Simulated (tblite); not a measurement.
**GFN1-xTB run of CH5BNP (SMILES N#C[BH2-][PH3+])**

What is the vertical ionisation energy of CH5BNP at GFN1-xTB? Input form: a Python script.

Program for the calculation: tblite 0.8.0.

## Step 1: The molecule

CH5BNP has 9 atoms, charge 0, and is taken as a singlet. As SMILES, `N#C[BH2-][PH3+]`. Geometry: relaxed at GFN2-xTB.

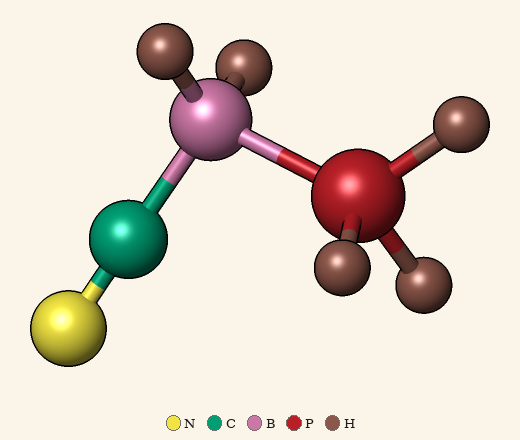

Viewed from a chosen angle; nitrogen yellow, carbon teal, boron pink, phosphorus red, hydrogen brown.

## Step 2: Energy and gradient at GFN1-xTB

run.py

```python
# GFN1-xTB energy and gradient
import json
import numpy as np
from tblite.interface import Calculator

symbols = ["N", "C", "B", "P", "H", "H", "H", "H", "H"]
numbers = np.array([7, 6, 5, 15, 1, 1, 1, 1, 1])
positions = np.array([  # bohr
    [4.444749, -2.289479, 0.941537],
    [3.062169, -0.762901, 0.258269],
    [1.164336, 1.282217, -0.660894],
    [-1.979242, -0.285538, 0.210686],
    [1.186861, 1.542810, -2.894815],
    [1.311942, 3.192976, 0.516405],
    [-4.287222, 0.861640, -0.254678],
    [-2.518268, -2.621031, -0.828475],
    [-2.385326, -0.920693, 2.711946],
])

calc = Calculator("GFN1-xTB", numbers, positions, charge=0, uhf=0)
calc.set("accuracy", 0.1)
calc.add("spin-polarization", 1.0)
wfn = calc.singlepoint()

print(f"total energy: {wfn.get('energy') * 27.211386:.8f} eV")
eps = np.atleast_2d(wfn.get("orbital-energies")) * 27.211386
occ = np.atleast_2d(wfn.get("orbital-occupations"))
filled = occ.sum(axis=0) if eps.shape[0] == 1 else occ[0]
homo = np.nonzero(filled > 0.5)[0].max()
print("  MO   occupation   energy/eV")
for i in range(max(0, homo - 4), min(eps.shape[1], homo + 5)):
    print(f"{i + 1:4d} {filled[i]:10.4f} {eps[0, i]:12.4f}")
mu = wfn.get("dipole") * 2.541746
print(f"dipole: {np.linalg.norm(mu):.4f} D, components " + " ".join(f"{c:.4f}" for c in mu))
q = wfn.get("charges")
g = wfn.get("gradient")
print("atom     charge      dE/dx        dE/dy        dE/dz   (Eh/bohr)")
for i, s in enumerate(symbols):
    print(f"{s:<2}{i + 1:<3} {q[i]:9.4f} {g[i, 0]:12.7f} {g[i, 1]:12.7f} {g[i, 2]:12.7f}")
print(f"gradient norm {np.linalg.norm(g):.6f} Eh/bohr")
out = {k: np.asarray(wfn.get(k)).tolist() for k in ("energy", "gradient", "charges", "dipole", "orbital-energies", "orbital-occupations")}
out.update(symbols=symbols, positions=(positions * 0.529177210903).tolist())
json.dump(out, open("results.json", "w"))
```

The run is started by

```
$ python run.py
```

Log:

```text
------------------------------------------------------------
  cycle        total energy    energy error   density error
------------------------------------------------------------
      1     -11.80682061488  -1.1981579E+01   3.8522343E-01
      2     -11.91387665649  -1.0705604E-01   2.4715139E-01
      3     -11.95585286982  -4.1976213E-02   1.4438158E-01
      4     -11.96908262908  -1.3229759E-02   3.0247961E-02
      5     -11.97976168124  -1.0679052E-02   1.3630856E-02
      6     -11.98067197463  -9.1029339E-04   2.4410170E-03
      7     -11.98069008099  -1.8106360E-05   5.3972394E-04
      8     -11.98069065504  -5.7404468E-07   1.5020566E-04
      9     -11.98069070733  -5.2295832E-08   2.9632488E-05
     10     -11.98069071032  -2.9846348E-09   9.0904796E-07
------------------------------------------------------------

 total:                                   0.006 sec
total energy: -326.01119947 eV
  MO   occupation   energy/eV
   7     1.0000     -13.4419
   8     1.0000     -13.1869
   9     1.0000     -12.3913
  10     1.0000     -12.0132
  11     1.0000     -11.9750
  12     0.0000      -6.4467
  13     0.0000      -5.9630
  14     0.0000      -5.3576
  15     0.0000      -5.0223
dipole: 6.4261 D, components -6.3995 0.5823 -0.0450
atom     charge      dE/dx        dE/dy        dE/dz   (Eh/bohr)
N 1     -0.3351   -0.0058979    0.0069683   -0.0031915
C 2      0.1338    0.0031976   -0.0056526    0.0027105
B 3      0.0426   -0.0130728   -0.0002507    0.0005566
P 4      0.0540    0.0202992    0.0088733   -0.0050072
H 5     -0.0636    0.0010469   -0.0018830    0.0041845
H 6     -0.0637    0.0008876   -0.0044551   -0.0011861
H 7      0.0738   -0.0036115    0.0008915   -0.0003127
H 8      0.0791   -0.0015175   -0.0031969   -0.0008721
H 9      0.0792   -0.0013315   -0.0012948    0.0031181
gradient norm 0.030245 Eh/bohr
```

It took 0.15 s on 1 thread of Intel Xeon at 2.70GHz, shared host.

## Step 3: The doublet cation, same level

script.py

```python
import json
import numpy as np
from tblite.interface import Calculator

symbols = ["N", "C", "B", "P", "H", "H", "H", "H", "H"]
numbers = np.array([7, 6, 5, 15, 1, 1, 1, 1, 1])
positions = np.array([  # bohr
    [4.444749, -2.289479, 0.941537],
    [3.062169, -0.762901, 0.258269],
    [1.164336, 1.282217, -0.660894],
    [-1.979242, -0.285538, 0.210686],
    [1.186861, 1.542810, -2.894815],
    [1.311942, 3.192976, 0.516405],
    [-4.287222, 0.861640, -0.254678],
    [-2.518268, -2.621031, -0.828475],
    [-2.385326, -0.920693, 2.711946],
])

xtb = Calculator("GFN1-xTB", numbers, positions, charge=1, uhf=1)
xtb.set("accuracy", 0.1)
xtb.add("spin-polarization", 1.0)
result = xtb.singlepoint()

print(f"total energy: {result.get('energy'):.8f} Eh")
eps = np.atleast_2d(result.get("orbital-energies")) * 27.211386
occ = np.atleast_2d(result.get("orbital-occupations"))
filled = occ.sum(axis=0) if eps.shape[0] == 1 else occ[0]
homo = np.nonzero(filled > 0.5)[0].max()
print("  MO   occupation   energy/eV")
for i in range(max(0, homo - 4), min(eps.shape[1], homo + 5)):
    print(f"{i + 1:4d} {filled[i]:10.4f} {eps[0, i]:12.4f}")
mu = result.get("dipole") * 2.541746
print(f"|mu|: {np.linalg.norm(mu):.4f} D, components " + " ".join(f"{c:.4f}" for c in mu))
q = result.get("charges")
g = result.get("gradient")
print("atom     charge      dE/dx        dE/dy        dE/dz   (Eh/bohr)")
for i, s in enumerate(symbols):
    print(f"{s:<2}{i + 1:<3} {q[i]:9.4f} {g[i, 0]:12.7f} {g[i, 1]:12.7f} {g[i, 2]:12.7f}")
print(f"gradient norm {np.linalg.norm(g):.6f} Eh/bohr")
out = {k: np.asarray(result.get(k)).tolist() for k in ("energy", "gradient", "charges", "dipole", "orbital-energies", "orbital-occupations")}
out.update(symbols=symbols, positions=(positions * 0.529177210903).tolist())
json.dump(out, open("results.json", "w"))
```

The run is started by

```
$ python script.py
```

Log:

```text
------------------------------------------------------------
  cycle        total energy    energy error   density error
------------------------------------------------------------
      1     -11.34076332437  -1.1515521E+01   3.3587500E-01
      2     -11.29355038659   4.7212938E-02   2.7066387E-01
      3     -11.37963632827  -8.6085942E-02   1.6137937E-01
      4     -11.41785258306  -3.8216255E-02   3.0354159E-02
      5     -11.42174323009  -3.8906470E-03   2.1989212E-02
      6     -11.42356595788  -1.8227278E-03   8.4727972E-03
      7     -11.42356748847  -1.5305896E-06   6.1724956E-03
      8     -11.42365647592  -8.8987451E-05   2.5130973E-03
      9     -11.42366279135  -6.3154357E-06   1.3360366E-03
     10     -11.42366822857  -5.4372151E-06   3.5789722E-04
     11     -11.42366860184  -3.7327305E-07   8.2440823E-05
     12     -11.42366860047   1.3680310E-09   7.5556739E-05
     13     -11.42366861331  -1.2834516E-08   3.5179800E-05
     14     -11.42366861665  -3.3464911E-09   5.3451104E-06
     15     -11.42366861676  -1.0375345E-10   1.0114588E-06
------------------------------------------------------------

 total:                                   0.014 sec
total energy: -11.42366862 Eh
  MO   occupation   energy/eV
   7     1.0000     -19.9097
   8     1.0000     -19.8593
   9     1.0000     -18.8799
  10     1.0000     -18.8006
  11     1.0000     -18.7466
  12     0.0000     -12.7629
  13     0.0000     -12.2120
  14     0.0000     -11.5444
  15     0.0000     -10.8735
|mu|: 2.9992 D, components -2.6921 1.2292 -0.4865
atom     charge      dE/dx        dE/dy        dE/dz   (Eh/bohr)
N 1     -0.0751   -0.0164583    0.0194710   -0.0086935
C 2      0.1851    0.0161127   -0.0299974    0.0136420
B 3      0.1716   -0.0095113    0.0264013   -0.0122576
P 4      0.0303    0.0351422    0.0150375   -0.0084860
H 5      0.1082   -0.0046930   -0.0107949    0.0069519
H 6      0.1088   -0.0049180   -0.0119635    0.0043643
H 7      0.1570   -0.0071357   -0.0011168    0.0007922
H 8      0.1571   -0.0043420   -0.0043646    0.0000721
H 9      0.1570   -0.0041966   -0.0026727    0.0036146
gradient norm 0.071019 Eh/bohr
```

Wall time 0.25 s (1 thread of Intel Xeon at 2.70GHz, shared host).

## Step 4: Summary of results

Level: GFN1-xTB.

| quantity | value |
| --- | --- |
| singlet CH5BNP: total energy | -11.98069 Eh |
| singlet CH5BNP: dipole moment | 6.43 D |
| singlet CH5BNP: HOMO energy | -11.97 eV |
| singlet CH5BNP: LUMO energy | -6.45 eV |
| singlet CH5BNP: HOMO–LUMO gap | 5.53 eV |
| singlet CH5BNP: largest force on an atom | 1.168 eV/Å |
| doublet cation: total energy | -11.42367 Eh |
| doublet cation: HOMO energy (α spin) | -18.75 eV |
| doublet cation: LUMO energy (α spin) | -12.76 eV |
| doublet cation: largest force on an atom | 2.013 eV/Å |
| vertical ionisation energy (to the doublet cation) | 15.157 eV |

What this shows: The vertical ionisation energy comes to 15.16 eV (1462 kJ/mol). The largest force (singlet CH5BNP) is 1.17 eV/Å: the shape isn't a stationary point for this species at this level. No empirical shift is applied, and without it xTB methods put this difference several eV too high.
